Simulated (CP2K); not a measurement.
**PM6 run of Si2H6O2 (SMILES O[SiH2][SiH2]O)**

What is the vertical ionisation energy of Si2H6O2 at PM6? 

The results are computed with CP2K 2026.2.

4 further runs of the same task are left out: 1 that didn't finish, 3 set aside as unsound or not needed.

## (1) The molecule

Si2H6O2 has 10 atoms, charge 0, and is taken as a singlet. SMILES: `O[SiH2][SiH2]O`. Geometry: relaxed at PBE0-D4/def2-TZVP. This is one conformer, not always the lowest.

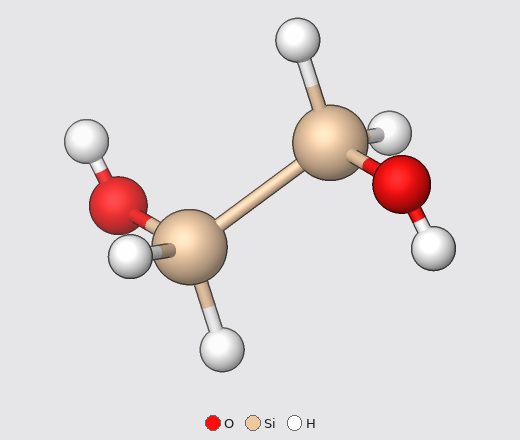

The structure, seen from a chosen angle (oxygen red, silicon light orange, hydrogen white).

## (2) A single-point energy at PM6

The input, gas.inp:

```
&GLOBAL
    PROJECT gas
    RUN_TYPE ENERGY
    PRINT_LEVEL MEDIUM
&END GLOBAL
&FORCE_EVAL
    METHOD QUICKSTEP
    &DFT
        &QS
            METHOD PM6
            EPS_DEFAULT 1.0E-10
            &SE
                &COULOMB
                    CUTOFF [angstrom] 50
                    RC_RANGE [angstrom] 0
                &END COULOMB
                &EXCHANGE
                    CUTOFF [angstrom] 50
                    RC_RANGE [angstrom] 0
                &END EXCHANGE
            &END SE
        &END QS
        &POISSON
            PERIODIC NONE
            POISSON_SOLVER ANALYTIC
        &END POISSON
        &SCF
            SCF_GUESS ATOMIC
            EPS_SCF 1.0E-06
            MAX_SCF 150
            ADDED_MOS 8
            &DIAGONALIZATION
                ALGORITHM STANDARD
            &END DIAGONALIZATION
            &MIXING
                METHOD DIRECT_P_MIXING
                ALPHA 0.4
            &END MIXING
        &END SCF
        &PRINT
            &MOMENTS
                PERIODIC F
                REFERENCE COM
                MAX_MOMENT 1
            &END MOMENTS
            &MO ON
                ENERGIES T
                OCCUPATION_NUMBERS T
                NDIGITS 6
                &EACH
                    QS_SCF 0
                &END EACH
                ADD_LAST NUMERIC
            &END MO
            &HIRSHFELD OFF
            &END HIRSHFELD
        &END PRINT
    &END DFT
    &SUBSYS
        &CELL
            ABC 13 15.1 14.4
            PERIODIC NONE
        &END CELL
        &COORD
            SCALED T
            O    0.42263846   0.62463576   0.57104861
            Si   0.51014615   0.54505298   0.56623611
            Si   0.48992308   0.45501325   0.43377778
            O    0.57729231   0.37531788   0.42911111
            H    0.42340769   0.66819868   0.52270139
            H    0.49526923   0.49214570   0.65230556
            H    0.61660769   0.58218543   0.56808333
            H    0.38339231   0.41803311   0.43184722
            H    0.50500769   0.50785430   0.34769444
            H    0.57640769   0.33180132   0.47750694
        &END COORD
    &END SUBSYS
&END FORCE_EVAL
```

Run with:

```console
$ OMP_NUM_THREADS=1 cp2k.psmp gas.inp > gas.out
```

Log:

```text
CP2K| version string:                                       CP2K version 2026.2
[...]
 GLOBAL| Method name                                                        CP2K
[...]
 GLOBAL| Run type                                                         ENERGY
[...]
                             - Atoms:                                         10
[...]
                             - Spherical basis functions:                     32
[...]
 Number of electrons:                                                         26
[...]
     1 P_Mix/Diag. 0.40E+00    0.0     0.67911021       -24.1301484327 -2.41E+01
[...]
    17 DIIS/Diag.  0.75E-07    0.0     0.00000017       -29.8407487505 -8.01E-12
  *** SCF run converged in    17 steps ***
  Core-core repulsion energy [eV]:                           1302.57803500996101
  Core Hamiltonian energy [eV]:                             -1341.48405895138103
  Two-electron integral energy [eV]:                        -1546.20408975355508
  Electronic energy [eV]:                                   -2114.58610382815868
  Total energy [eV]:                                         -812.00806881819756
  Atomic reference energy [eV]:                               806.71477201218431
  Heat of formation [kcal/mol]:                              -122.06633385479903
[...]
 SE_DIPOLE| Moment [Debye]          0.00173985      -0.00152913       0.00031748
 SE_DIPOLE| Derivative [a.u.]       0.00000000       0.00000000       0.00000000
 ENERGY| Total FORCE_EVAL ( QS ) energy [hartree]            -29.840748750547384
[...]
```

Run time: 0.91 s. Hardware: 1 thread of Intel Xeon 6975P-C (Granite Rapids), shared host; peak memory 0.18 GiB.

## (3) The doublet cation

The input, gas.inp:

```
&global
    project_name gas
    run_type ENERGY
    print_level MEDIUM
&end global

&force_eval
    method QUICKSTEP
    &dft
        charge 1
        multiplicity 2
        uks T
        &qs
            method PM6
            eps_default 1.0E-10
            &se
                &coulomb
                    cutoff [angstrom] 50
                    rc_range [angstrom] 0
                &end coulomb
                &exchange
                    cutoff [angstrom] 50
                    rc_range [angstrom] 0
                &end exchange
            &end se
        &end qs
        ! isolated system
        &poisson
            periodic NONE
            poisson_solver ANALYTIC
        &end poisson
        &scf
            scf_guess ATOMIC
            eps_scf 1.0E-06
            max_scf 150
            added_mos 8
            &diagonalization
                algorithm STANDARD
            &end diagonalization
            &mixing
                method DIRECT_P_MIXING
                alpha 0.4
            &end mixing
        &end scf
        &print
            &moments
                periodic F
                reference COM
                max_moment 1
            &end moments
            &mo ON
                energies T
                occupation_numbers T
                ndigits 6
                &each
                    qs_scf 0
                &end each
                add_last NUMERIC
            &end mo
            &hirshfeld OFF
            &end hirshfeld
        &end print
    &end dft
    ! atoms, cell and kinds
    &subsys
        ! vacuum box
        &cell
            abc 13 15.1 14.4
            periodic NONE
        &end cell
        &coord
            SCALED T
            O    0.42263846   0.62463576   0.57104861
            Si   0.51014615   0.54505298   0.56623611
            Si   0.48992308   0.45501325   0.43377778
            O    0.57729231   0.37531788   0.42911111
            H    0.42340769   0.66819868   0.52270139
            H    0.49526923   0.49214570   0.65230556
            H    0.61660769   0.58218543   0.56808333
            H    0.38339231   0.41803311   0.43184722
            H    0.50500769   0.50785430   0.34769444
            H    0.57640769   0.33180132   0.47750694
        &end coord
    &end subsys
&end force_eval
```

Run with:

```console
$ OMP_NUM_THREADS=1 cp2k.psmp -i gas.inp -o gas.out
```

Log:

```text
CP2K| version string:                                       CP2K version 2026.2
[...]
 GLOBAL| Method name                                                        CP2K
[...]
 GLOBAL| Run type                                                         ENERGY
[...]
                             - Atoms:                                         10
[...]
                             - Spherical basis functions:                     32
[...]
 Number of electrons:                                                         13
[...]
     1 P_Mix/Diag. 0.40E+00    0.0     0.33653770       -23.8268763230 -2.38E+01
[...]
    17 DIIS/Diag.  0.17E-06    0.0     0.00000019       -29.5313574909 -5.08E-12
  *** SCF run converged in    17 steps ***
  Core-core repulsion energy [eV]:                           1302.57803500996101
  Core Hamiltonian energy [eV]:                             -1315.75868138234182
  Two-electron integral energy [eV]:                        -1580.81691623682218
  Electronic energy [eV]:                                   -2106.16713950075291
  Total energy [eV]:                                         -803.58910449079178
  Atomic reference energy [eV]:                               806.71477201218431
  Heat of formation [kcal/mol]:                                72.07961109453883
[...]
 SE_DIPOLE| Moment [Debye]          0.00057395      -0.00309505       0.00173023
 SE_DIPOLE| Derivative [a.u.]       0.00000000       0.00000000       0.00000000
 ENERGY| Total FORCE_EVAL ( QS ) energy [hartree]            -29.531357490926560
[...]
```

Run time: 0.91 s. Hardware: 1 thread of Intel Xeon 6975P-C (Granite Rapids), shared host; peak memory 0.19 GiB.

## (4) Summary of results

Level: PM6.

| quantity | value |
| --- | --- |
| singlet Si2H6O2: total energy | -29.84075 Eh |
| singlet Si2H6O2: dipole moment | 0.00 D |
| singlet Si2H6O2: HOMO energy | -8.53 eV |
| singlet Si2H6O2: LUMO energy | -0.91 eV |
| singlet Si2H6O2: HOMO–LUMO gap | 7.62 eV |
| singlet Si2H6O2: heat of formation | -122.1 kcal/mol |
| doublet cation: total energy | -29.53136 Eh |
| doublet cation: HOMO energy (highest over α and β) | -13.86 eV |
| doublet cation: LUMO energy (lowest over α and β) | -8.31 eV |
| doublet cation: heat of formation | 72.1 kcal/mol |
| vertical ionisation energy (to the doublet cation) | 8.419 eV |

In words: The vertical ionisation energy comes to 8.42 eV (194 kcal/mol).
